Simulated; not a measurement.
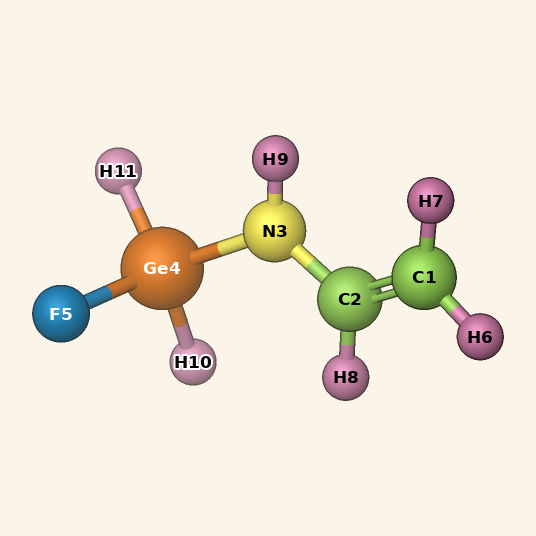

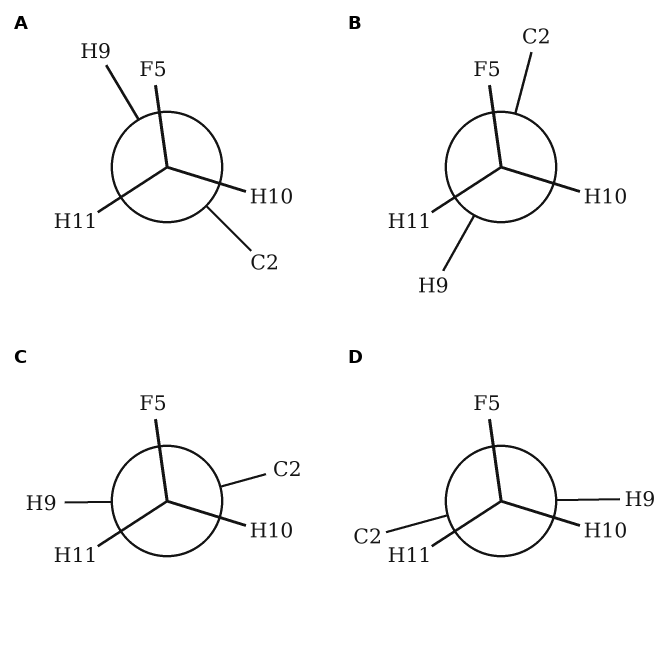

Distant atoms are faded towards the background colour. Bonds that would overlap in a projection are set slightly apart. The computed structure is the end point of a PBE0-D4/def2-TZVP optimisation. No frequency run is at hand to confirm it as a minimum.

> Which Newman projection shows the view along Ge4–N3, with Ge4 in front?

C. The torsion angle F5–Ge4–N3–C2 is 83°, about perpendicular.

The PBE0-D4/def2-TZVP relaxation behind this (11 atoms in its input) needed 32 s on 4 threads of Arm Neoverse V1. The host was shared, so the time is rough. The program was a development build.
